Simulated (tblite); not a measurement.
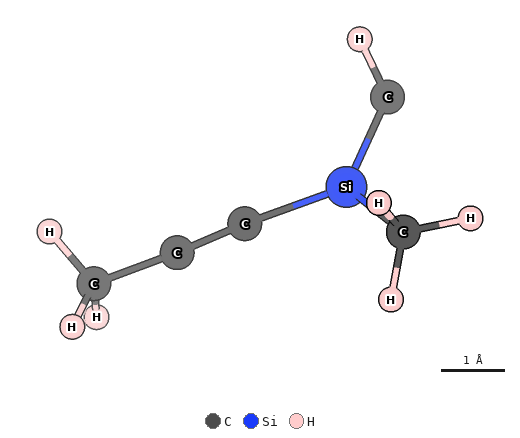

Figure 1. The starting structure (ball-and-stick view, seen at a tilt). Bond lengths as drawn: C–C 1.20 to 1.46 Å, C–H 1.08 to 1.11 Å and C–Si 1.78 to 1.86 Å.

Geometry relaxation of C5H7Si (charge +1) (part 1 of 2)

- system: C5H7Si, charge +1
- method: GFN2-xTB geometry optimisation, gas phase (tblite 0.8.0)

### Input
```
{"job": {"kind": "relax", "xc": "GFN2-xTB", "basis": "xTB"}, "charge": 1, "multiplicity": 1}
C      3.748300    -0.209800    -0.122100
C      2.319100     0.013000     0.089700
C      1.147400     0.165100     0.316000
Si    -0.591400     0.434100     0.556200
C     -1.506200    -0.775900     1.633600
C     -1.390600     1.907200    -0.142000
H      4.196800     0.690000    -0.583400
H      3.884700    -1.054100    -0.788400
H      4.252300    -0.441300     0.830600
H     -1.310600    -0.525100     2.686700
H     -0.953700     2.152400    -1.121700
H     -1.170600     2.755400     0.537400
H     -2.482700     1.807400    -0.192700
```

The first line tells a small driver script what to run in tblite; the rest is the geometry in Å.

Command:
```bash
OMP_NUM_THREADS=1 python <driver script> task.json out
```

### The program's output
```
step      E/eV     max force
  0    -417.28228    2.707
  1    -417.37559    2.980
  2    -417.39767    2.126
  3    -417.43374    0.435
  4    -417.44346    0.416
  5    -417.47302    0.540
  6    -417.48295    0.405
  7    -417.49527    0.296
  8    -417.50363    0.402
  9    -417.51437    0.414
 10    -417.52302    0.248
 11    -417.52920    0.195
 12    -417.53228    0.173
 13    -417.53411    0.150
 14    -417.53593    0.119
 15    -417.53852    0.155
 16    -417.54179    0.198
 17    -417.54475    0.169
 18    -417.54674    0.107
 19    -417.54855    0.121
 20    -417.55096    0.164
 21    -417.55364    0.203
 22    -417.55611    0.191
 23    -417.55819    0.125
 24    -417.56048    0.162
 25    -417.56475    0.263
 26    -417.57405    0.275
 27    -417.58847    0.405
 28    -417.60563    0.461
 29    -417.63193    0.808
 30    -417.70462    1.130
 31    -417.82906    1.735
 32    -417.99469    2.432
 33    -418.16025    3.310
 34    -418.06983    3.904
 35    -418.58995    3.620
 36    -418.73475    2.656
 37    -419.09742    2.244
 38    -419.24189    1.901
 39    -419.32125    2.371
 40    -419.48481    0.963
 41    -419.57425    1.288
 42    -419.71810    1.690
 43    -419.81417    1.547
 44    -419.87355    0.829
 45    -419.94743    0.577
 46    -419.98976    0.748
 47    -420.02122    0.532
 48    -420.04359    0.577
 49    -420.06837    0.339
 50    -420.08860    0.442
 51    -420.10555    0.388
 52    -420.11874    0.306
 53    -420.12756    0.232
 54    -420.13473    0.313
 55    -420.14191    0.250
 56    -420.14788    0.241
 57    -420.15222    0.198
 58    -420.15536    0.151
 59    -420.15844    0.177
 60    -420.16229    0.225
 61    -420.16708    0.226
 62    -420.17174    0.178
 63    -420.17534    0.205
 64    -420.17849    0.184
 65    -420.18177    0.179
 66    -420.18469    0.182
 67    -420.18696    0.130
 68    -420.18891    0.101
 69    -420.19118    0.114
 70    -420.19419    0.183
 71    -420.19793    0.228
 72    -420.20204    0.281
 73    -420.20656    0.374
 74    -420.21254    0.351
 75    -420.22093    0.286
 76    -420.23121    0.298
 77    -420.24009    0.294
 78    -420.24730    0.305
 79    -420.25440    0.250
 80    -420.26390    0.408
 81    -420.27512    0.504
 82    -420.29053    0.357
 83    -420.29945    0.201
 84    -420.30386    0.534
 85    -420.30812    0.226
 86    -420.31157    0.154
 87    -420.31475    0.149
 88    -420.31627    0.107
 89    -420.31704    0.254
 90    -420.31796    0.083
 91    -420.31826    0.044
 92    -420.31851    0.044
 93    -420.31876    0.041
 94    -420.31901    0.030
 95    -420.31914    0.032
 96    -420.31922    0.027
 97    -420.31931    0.023
 98    -420.31944    0.026
 99    -420.31962    0.028
100    -420.31981    0.025
101    -420.31996    0.024
102    -420.32006    0.030
103    -420.32014    0.025
104    -420.32022    0.022
105    -420.32029    0.021
106    -420.32033    0.018
107    -420.32034    0.010
108    -420.32035    0.008
```

### Trajectory as extended XYZ (Å, eV, eV/Å), 36 of the 109 frames kept, from step=0 to step=108
```
13
Properties=species:S:1:pos:R:3:forces:R:3 step=0 energy=-417.28228
C     3.7483   -0.2098   -0.1221   -0.8780   0.6070   0.2810
C     2.3191    0.0130    0.0897    2.6340  -0.5730  -0.2470
C     1.1474    0.1651    0.3160    0.0590  -0.0010  -0.1430
Si   -0.5914    0.4341    0.5562   -0.8760  -1.5410   1.2310
C    -1.5062   -0.7759    1.6336    0.6090   0.6390  -0.2030
C    -1.3906    1.9072   -0.1420   -0.5050   1.5950  -0.3310
H     4.1968    0.6900   -0.5834   -0.1860  -0.4230   0.2750
H     3.8847   -1.0541   -0.7884   -0.0460  -0.0980  -0.1470
H     4.2523   -0.4413    0.8306   -0.2770   0.2130  -0.3100
H    -1.3106   -0.5251    2.6867   -0.2690  -0.2960   0.0100
H    -0.9537    2.1524   -1.1217   -0.3650   0.0030   0.1700
H    -1.1706    2.7554    0.5374   -0.1800  -0.2280  -0.3850
H    -2.4827    1.8074   -0.1927    0.2790   0.1030  -0.2010
13
Properties=species:S:1:pos:R:3:forces:R:3 step=3 energy=-417.43374
C     3.7417   -0.2024   -0.1201    0.0380  -0.0690  -0.0560
C     2.3511    0.0007    0.0919    0.1920  -0.1840   0.1050
C     1.1679    0.1632    0.3059   -0.0200   0.0240  -0.1700
Si   -0.6046    0.4060    0.5786    0.1960   0.0220   0.0010
C    -1.4928   -0.7650    1.6372    0.1140  -0.0230   0.1050
C    -1.3991    1.9360   -0.1465    0.0590  -0.0610   0.0790
H     4.1927    0.6798   -0.5758    0.0190  -0.0100   0.0510
H     3.8824   -1.0526   -0.7902   -0.0210   0.0200  -0.0530
H     4.2438   -0.4337    0.8219   -0.0550   0.1170  -0.0130
H    -1.3216   -0.5371    2.6888   -0.2460  -0.2530   0.2540
H    -0.9648    2.1541   -1.1207   -0.1810   0.0680  -0.0770
H    -1.1755    2.7567    0.5298   -0.0720   0.2160  -0.0430
H    -2.4783    1.8125   -0.2010   -0.0220   0.1340  -0.1820
13
Properties=species:S:1:pos:R:3:forces:R:3 step=6 energy=-417.48295
C     3.7526   -0.2120   -0.1280    0.0010   0.0310   0.0690
C     2.3710   -0.0298    0.1108   -0.3970   0.0720  -0.0380
C     1.1817    0.1643    0.2715    0.2430  -0.0710  -0.1210
Si   -0.5802    0.4070    0.5875   -0.2250   0.1470   0.1940
C    -1.4674   -0.7651    1.6588    0.1930   0.0970  -0.0140
C    -1.3947    1.9384   -0.1383   -0.0790   0.1680  -0.1020
H     4.1955    0.6778   -0.5673    0.0330   0.0860  -0.0740
H     3.8810   -1.0524   -0.8023    0.1280  -0.1360  -0.1010
H     4.2372   -0.4145    0.8211    0.2130  -0.0940   0.1300
H    -1.3690   -0.5858    2.7304   -0.1590  -0.1590   0.0500
H    -0.9976    2.1648   -1.1304    0.0280  -0.0220   0.0620
H    -1.1899    2.7901    0.5177   -0.0520  -0.0860  -0.1230
H    -2.4775    1.8353   -0.2316    0.0730  -0.0330   0.0690
13
Properties=species:S:1:pos:R:3:forces:R:3 step=9 energy=-417.51437
C     3.7623   -0.2200   -0.1264   -0.0420  -0.0380  -0.0030
C     2.3689   -0.0479    0.1125    0.2660   0.0250  -0.1240
C     1.1805    0.1608    0.2349   -0.3990   0.0190   0.1070
Si   -0.5802    0.4386    0.6163    0.1310   0.1800  -0.0090
C    -1.4198   -0.7550    1.6818    0.0830  -0.0190   0.0740
C    -1.3999    1.9550   -0.1449   -0.0040  -0.0590  -0.0300
H     4.1986    0.6825   -0.5686   -0.0970  -0.1420   0.0460
H     3.8993   -1.0620   -0.8170    0.0830   0.1610   0.2010
H     4.2603   -0.4131    0.8304   -0.0040  -0.0630  -0.1960
H    -1.4312   -0.6500    2.7669   -0.0470  -0.0760  -0.0820
H    -1.0136    2.1710   -1.1364    0.1780  -0.0130  -0.1170
H    -1.2076    2.8118    0.4947    0.0090   0.1200   0.0360
H    -2.4748    1.8465   -0.2442   -0.1570  -0.0940   0.0970
13
Properties=species:S:1:pos:R:3:forces:R:3 step=12 energy=-417.53228
C     3.7591   -0.2239   -0.1228   -0.0740   0.0230  -0.0310
C     2.3620   -0.0466    0.1016   -0.0540   0.0080   0.0380
C     1.1679    0.1555    0.2262    0.1390  -0.0320   0.0980
Si   -0.5777    0.4745    0.6368    0.0790  -0.0120  -0.0020
C    -1.3818   -0.7475    1.6939    0.0680  -0.0050  -0.0510
C    -1.4063    1.9653   -0.1549    0.0070   0.0370   0.0270
H     4.1909    0.6743   -0.5679   -0.0350   0.0130   0.0130
H     3.9212   -1.0575   -0.8069   -0.0110  -0.0310   0.0190
H     4.2767   -0.4239    0.8191   -0.1130  -0.0010  -0.0430
H    -1.4667   -0.6900    2.7752    0.0180  -0.0270  -0.0220
H    -1.0003    2.1699   -1.1467   -0.0090  -0.0370   0.0220
H    -1.2169    2.8293    0.4819   -0.0380   0.0870  -0.0560
H    -2.4853    1.8389   -0.2358    0.0240  -0.0220  -0.0110
13
Properties=species:S:1:pos:R:3:forces:R:3 step=15 energy=-417.53852
C     3.7511   -0.2237   -0.1282    0.1020  -0.0300  -0.0240
C     2.3626   -0.0477    0.1032    0.0290  -0.0270   0.0020
C     1.1730    0.1510    0.2409   -0.0900   0.0160   0.0900
Si   -0.5656    0.4860    0.6427   -0.1210   0.0850   0.0460
C    -1.3594   -0.7470    1.6922    0.0390  -0.0230  -0.0060
C    -1.4060    1.9721   -0.1530    0.0240   0.0020   0.0120
H     4.1828    0.6743   -0.5659    0.0090   0.0840  -0.0520
H     3.9248   -1.0601   -0.8013   -0.0420  -0.0730  -0.0910
H     4.2634   -0.4267    0.8103   -0.0020  -0.0050   0.1270
H    -1.4747   -0.7073    2.7724    0.0440  -0.0150  -0.0710
H    -0.9983    2.1640   -1.1472   -0.0290  -0.0200   0.0280
H    -1.2260    2.8501    0.4693   -0.0330   0.0200  -0.0560
H    -2.4847    1.8334   -0.2357    0.0680  -0.0120  -0.0040
13
Properties=species:S:1:pos:R:3:forces:R:3 step=19 energy=-417.54855
C     3.7499   -0.2290   -0.1383   -0.0710  -0.0090   0.0560
C     2.3583   -0.0527    0.1047   -0.0540  -0.0190   0.0250
C     1.1731    0.1442    0.2894    0.0630   0.0160   0.0370
Si   -0.5641    0.5275    0.6679    0.0390  -0.0070   0.0600
C    -1.3081   -0.7548    1.6848   -0.0110  -0.0860  -0.0420
C    -1.4028    1.9891   -0.1511   -0.0140   0.0320  -0.0460
H     4.1685    0.6829   -0.5720    0.0130  -0.1200   0.0130
H     3.9239   -1.0738   -0.8073   -0.0440   0.0880  -0.0200
H     4.2423   -0.4332    0.8151    0.0500   0.0400  -0.0290
H    -1.4783   -0.7449    2.7542    0.0740  -0.0240   0.0430
H    -0.9957    2.1497   -1.1481   -0.0060   0.0370  -0.0720
H    -1.2494    2.8947    0.4348    0.0030   0.0240   0.0030
H    -2.4747    1.8187   -0.2341   -0.0410   0.0260  -0.0270
13
Properties=species:S:1:pos:R:3:forces:R:3 step=22 energy=-417.55611
C     3.7428   -0.2366   -0.1339   -0.1110   0.0350   0.0030
C     2.3508   -0.0603    0.1109   -0.1270   0.0480   0.1350
C     1.1734    0.1468    0.3370    0.1130   0.0160   0.0010
Si   -0.5664    0.5539    0.6949   -0.0070  -0.0480  -0.0700
C    -1.2837   -0.7810    1.6702    0.0450   0.0370  -0.0040
C    -1.4013    2.0034   -0.1582   -0.0100   0.0010  -0.0020
H     4.1638    0.6681   -0.5769   -0.0030  -0.0160   0.0290
H     3.9078   -1.0670   -0.8207   -0.0050  -0.0250   0.0570
H     4.2399   -0.4290    0.8206    0.0300  -0.0310  -0.1040
H    -1.4527   -0.7662    2.7425    0.0800  -0.0640   0.0080
H    -0.9963    2.1480   -1.1617   -0.0230   0.0250   0.0410
H    -1.2625    2.9235    0.4135    0.0050  -0.0420  -0.0580
H    -2.4728    1.8147   -0.2384    0.0140   0.0620  -0.0350
13
Properties=species:S:1:pos:R:3:forces:R:3 step=25 energy=-417.56475
C     3.7185   -0.2399   -0.1327    0.1560  -0.0330  -0.0230
C     2.3383   -0.0604    0.1390    0.1510   0.0140   0.0360
C     1.1749    0.1543    0.4035   -0.2540   0.0600   0.0290
Si   -0.5692    0.5765    0.7085   -0.1680   0.0190  -0.0700
C    -1.2461   -0.8039    1.6488    0.0710   0.0670   0.1120
C    -1.3998    2.0167   -0.1645   -0.0140  -0.0260  -0.0180
H     4.1537    0.6532   -0.5777   -0.0520   0.1310  -0.0270
H     3.8854   -1.0661   -0.8219   -0.0810  -0.0960   0.0210
H     4.2343   -0.4319    0.8074    0.0730  -0.0790   0.0470
H    -1.4047   -0.7991    2.7264    0.0900  -0.0910  -0.0800
H    -0.9980    2.1475   -1.1693    0.0210   0.0180  -0.0170
H    -1.2760    2.9534    0.3802    0.0390  -0.0330   0.0150
H    -2.4685    1.8179   -0.2478   -0.0320   0.0490  -0.0250
13
Properties=species:S:1:pos:R:3:forces:R:3 step=28 energy=-417.60563
C     3.6251   -0.2570   -0.1207    0.1930  -0.0310   0.3010
C     2.2717   -0.0414    0.3081    0.3970  -0.0650  -0.2110
C     1.1482    0.2064    0.7096   -0.2380  -0.1910  -0.1980
Si   -0.6423    0.6727    0.7501    0.0960  -0.0680   0.0940
C    -1.0290   -0.8739    1.5641    0.3250   0.1800   0.1520
C    -1.4057    2.0785   -0.2098   -0.0630  -0.0120  -0.1030
H     4.0889    0.6157   -0.5854   -0.3650   0.1490  -0.0380
H     3.7535   -1.0931   -0.8115   -0.4590   0.0360  -0.0120
H     4.2538   -0.4794    0.7421   -0.0840  -0.0320   0.2560
H    -1.1368   -0.9984    2.6465    0.1900  -0.0230  -0.2260
H    -0.9981    2.1585   -1.2091    0.1960  -0.1030  -0.3330
H    -1.3229    3.0675    0.2211    0.1540   0.1640   0.3890
H    -2.4635    1.8623   -0.3054   -0.3410  -0.0040  -0.0720
13
Properties=species:S:1:pos:R:3:forces:R:3 step=31 energy=-417.82906
C     3.5164   -0.2724   -0.0463   -0.5130  -0.0590   0.2270
C     2.1956    0.0203    0.5773   -0.0100  -0.4050  -0.1080
C     1.0763    0.2485    1.0666    0.2530  -1.4700  -0.8860
Si   -0.7917    0.7497    0.7714    0.3400   0.2440   0.0790
C    -0.6119   -0.8571    1.4795    1.1430   0.6170   0.0760
C    -1.4449    2.1596   -0.3066    0.0150  -0.0990  -0.1110
H     3.9074    0.6179   -0.5909   -0.4460  -0.5890   0.3520
H     3.4696   -1.1552   -0.7409   -0.5540   0.9630   0.3680
H     4.3114   -0.6000    0.6487   -0.6170   0.5210   0.2330
H    -0.6721   -1.3191    2.4890    0.3210   0.7020  -0.6550
H    -0.9526    2.1699   -1.2997   -0.3100  -0.2380   0.3410
H    -1.3333    3.1902    0.0619    0.0750  -0.3570   0.3110
H    -2.5272    1.9659   -0.4101    0.3020   0.1690  -0.2270
13
Properties=species:S:1:pos:R:3:forces:R:3 step=34 energy=-418.06983
C     3.5240   -0.2670    0.0442   -2.1790   0.1830  -1.8160
C     2.2270    0.0653    0.6484   -2.1300  -0.6610   1.1090
C     1.0353    0.1722    1.0436    1.4360  -2.0780  -0.4620
Si   -0.8827    0.6923    0.7169   -1.1580   3.3140  -1.7070
C    -0.3916   -0.7175    1.5074    2.6440  -0.3500  -0.3050
C    -1.4868    2.1577   -0.3671    0.3430  -0.0830   0.2450
H     3.7339    0.6801   -0.5794    0.3910  -1.6150   0.8430
H     3.2433   -1.1652   -0.6503    0.5670   1.5650   0.6870
H     4.3146   -0.6707    0.6609   -0.0430   0.7540   0.3580
H    -0.4162   -1.3577    2.3409    0.2490  -0.2570   0.7230
H    -0.8866    2.1478   -1.3541   -1.2430   0.0040   1.2200
H    -1.2507    3.1505    0.1497   -0.3960  -1.1690  -0.5850
H    -2.6208    2.0304   -0.4614    1.5180   0.3930  -0.3090
13
Properties=species:S:1:pos:R:3:forces:R:3 step=37 energy=-419.09742
C     3.4204   -0.2864    0.0165    0.0830   0.1150   0.8550
C     2.2363    0.0086    0.7701   -0.4220  -0.1650   0.1360
C     1.0767    0.0826    1.1609   -0.2810  -1.6950   0.0130
Si   -0.9050    0.7775    0.7281    0.0290  -1.0830   0.7690
C    -0.1925   -0.6951    1.4739    0.2720   2.1440  -0.6040
C    -1.4776    2.1953   -0.3814   -0.0230  -0.0200   0.1320
H     3.6663    0.6046   -0.5443    0.4610   0.0150  -0.2050
H     3.1195   -1.1009   -0.6263    0.2190  -0.1860  -0.4620
H     4.2524   -0.6313    0.6603   -0.3610   0.4610  -0.3330
H    -0.2425   -1.4618    2.2660   -0.1450   0.8640  -0.4630
H    -0.9523    2.1417   -1.3578   -0.2970   0.0740   0.4160
H    -1.2869    3.1970    0.0754   -0.0810  -0.6600  -0.2360
H    -2.5720    2.0865   -0.5416    0.5450   0.1350  -0.0190
13
Properties=species:S:1:pos:R:3:forces:R:3 step=40 energy=-419.48481
C     3.4356   -0.2765    0.0215   -0.0010   0.1220  -0.2170
C     2.2395   -0.0269    0.7362   -0.3120  -0.0600   0.1630
C     1.0799   -0.0726    1.0778   -0.0560  -0.7870   0.3000
Si   -0.9098    0.7983    0.7298   -0.9370   0.1070   0.1970
C    -0.2089   -0.5955    1.4825    0.4090  -0.1050   0.3350
C    -1.4700    2.1751   -0.3617    0.0420  -0.1280   0.0390
H     3.6960    0.6053   -0.5485    0.4190   0.1210  -0.0750
H     3.1550   -1.0778   -0.6569    0.4820  -0.2080  -0.2480
H     4.2134   -0.5789    0.7062    0.3590   0.0300  -0.0480
H    -0.3033   -1.3603    2.2447   -0.1970   0.3120  -0.0960
H    -0.9740    2.1266   -1.3247    0.2040   0.1230  -0.2720
H    -1.2786    3.1243    0.1243    0.0790   0.4170   0.0110
H    -2.5321    2.0773   -0.5312   -0.4900   0.0580  -0.0900
13
Properties=species:S:1:pos:R:3:forces:R:3 step=43 energy=-419.81417
C     3.4813   -0.2678   -0.0238    0.0060  -0.1820   0.1930
C     2.1953   -0.1130    0.6227   -0.0950  -0.5330  -0.3280
C     1.0776   -0.3518    1.0425    1.5370  -0.1770  -0.0180
Si   -0.9859    0.9169    0.8966   -0.2290  -0.2580   0.1050
C    -0.2186   -0.5237    1.5314   -0.7000  -0.0010   0.1050
C    -1.4596    2.1885   -0.3408   -0.4750   0.3180   0.0100
H     3.8311    0.6002   -0.5802   -0.2240   0.2240   0.2380
H     3.3961   -1.0766   -0.7690    0.1470   0.0870   0.4420
H     4.2214   -0.5022    0.7598   -0.1740  -0.0470  -0.4630
H    -0.5792   -1.2499    2.2511    0.3430   0.0950   0.0320
H    -0.9607    2.1104   -1.3146    0.0340   0.0170   0.2810
H    -1.3265    3.1811    0.1060   -0.0100   0.1230  -0.2990
H    -2.5295    2.0062   -0.4818   -0.1570   0.3330  -0.2990
13
Properties=species:S:1:pos:R:3:forces:R:3 step=46 energy=-419.98976
C     3.4780   -0.2716   -0.0291    0.3370  -0.0190  -0.1290
C     2.2193   -0.1757    0.6304    0.1060  -0.0320  -0.3130
C     1.1446   -0.4162    1.1188   -0.6680   0.0020   0.3360
Si   -1.0532    0.8998    0.9035    0.0940   0.0590  -0.1910
C    -0.2087   -0.5065    1.5354    0.3580   0.0460  -0.2310
C    -1.5038    2.2162   -0.3393   -0.1430  -0.0540   0.0710
H     3.8062    0.6269   -0.5529   -0.3220   0.0410   0.0920
H     3.4027   -1.0912   -0.7393    0.1510  -0.0690  -0.1700
H     4.2240   -0.5112    0.7085    0.4800  -0.1530   0.2470
H    -0.5086   -1.2628    2.2415   -0.0980   0.0260   0.2050
H    -0.9608    2.1183   -1.2907   -0.0260  -0.1010   0.2760
H    -1.3300    3.2250    0.0544   -0.1080  -0.0470  -0.0250
H    -2.5667    2.0672   -0.5414   -0.1600   0.2990  -0.1680
13
Properties=species:S:1:pos:R:3:forces:R:3 step=49 energy=-420.06837
C     3.5215   -0.2869   -0.0255   -0.2430  -0.1500   0.1830
C     2.2197   -0.2212    0.5942    0.1680  -0.2360   0.1650
C     1.1550   -0.4318    1.1334   -0.0280   0.1430  -0.1060
Si   -1.0855    0.8816    0.8866    0.0910   0.0070  -0.1130
C    -0.2017   -0.4988    1.5418    0.1250  -0.0470  -0.0580
C    -1.5532    2.2217   -0.3330   -0.0510  -0.0530   0.0510
H     3.7675    0.6508   -0.5282   -0.0530  -0.1590   0.0690
H     3.4488   -1.1042   -0.7456    0.2820   0.1090  -0.1470
H     4.2991   -0.5312    0.7045   -0.1480   0.1150  -0.0920
H    -0.5113   -1.2488    2.2718    0.0210   0.3030  -0.0950
H    -0.9637    2.1165   -1.2481   -0.0280  -0.1680  -0.0410
H    -1.3399    3.2271    0.0395   -0.1290   0.0380   0.2010
H    -2.6134    2.1434   -0.5915   -0.0080   0.0990  -0.0160
13
Properties=species:S:1:pos:R:3:forces:R:3 step=52 energy=-420.11874
C     3.5367   -0.3148   -0.0192   -0.0330   0.0100  -0.1270
C     2.2282   -0.3000    0.5689    0.2100  -0.1730   0.1390
C     1.1630   -0.4733    1.1134   -0.1490   0.0820   0.0010
Si   -1.0769    0.8867    0.8731   -0.0730  -0.0180   0.0010
C    -0.1876   -0.4858    1.5294   -0.0520   0.0350  -0.0780
C    -1.5849    2.2225   -0.3146   -0.0020   0.1760  -0.1730
H     3.7464    0.6380   -0.5020   -0.0310   0.0940   0.0390
H     3.5417   -1.0846   -0.7915    0.1940  -0.0800   0.0480
H     4.3140   -0.5060    0.7204   -0.0920  -0.0820  -0.0330
H    -0.5514   -1.1686    2.2881    0.1240   0.0010   0.0640
H    -0.9815    2.0856   -1.2164    0.0140   0.0390  -0.1160
H    -1.3715    3.2249    0.0700   -0.0290   0.0210   0.1110
H    -2.6332    2.1936   -0.6197   -0.0820  -0.1050   0.1240
```

The GFN2-xTB geometry optimisation behind this (13 atoms in its input) took 0.5 s (wall time) on one thread of Arm Neoverse V2. The host was shared with other jobs, which can slow a run.
